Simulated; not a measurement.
# Band structure of puckered PAs monolayer in an electric field

Puckered PAs monolayer, a = 4.387 Å and b = 3.521 Å in the plane. A PBE calculation by the program (a plane-wave cutoff of 420 eV and 10 × 12 × 1 k-points). The field stands at right angles to the layer. Each panel has its zero at its own valence-band top.

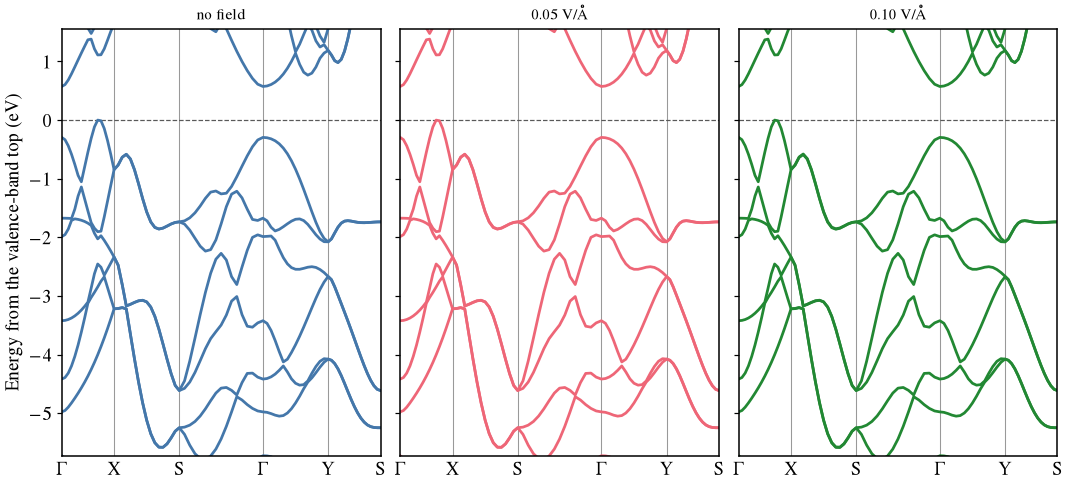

```
   field  gap on the path (eV)  smallest vertical gap (eV)                                     valence top  conduction bottom
no field                  0.57                        0.87  between X and Γ (about 31 % of the way from X)                  Γ
0.05 V/Å                  0.57                        0.87  between X and Γ (about 31 % of the way from X)                  Γ
0.10 V/Å                  0.57                        0.87  between X and Γ (about 31 % of the way from X)                  Γ
```

The gap on this path changes by less than 0.01 eV. Gaps from PBE tend to fall short of measured ones, often by a third or more. The run leaves out spin–orbit coupling, which splits some of these bands by up to a few tenths of an eV.

Measured cost of the runs behind these results (PBE-D3(BJ), AsP, 4 atoms, k-mesh 10×12×1, cutoff 420 eV), all on 2 threads of Intel Xeon Platinum 8375C at 2.90GHz (Ice Lake), shared host:

| run | runs | wall time |
| --- | --- | --- |
| SCF, bands and DOS | 1 | 59 s |
| SCF and bands | 2 | 30 to 32 s each |
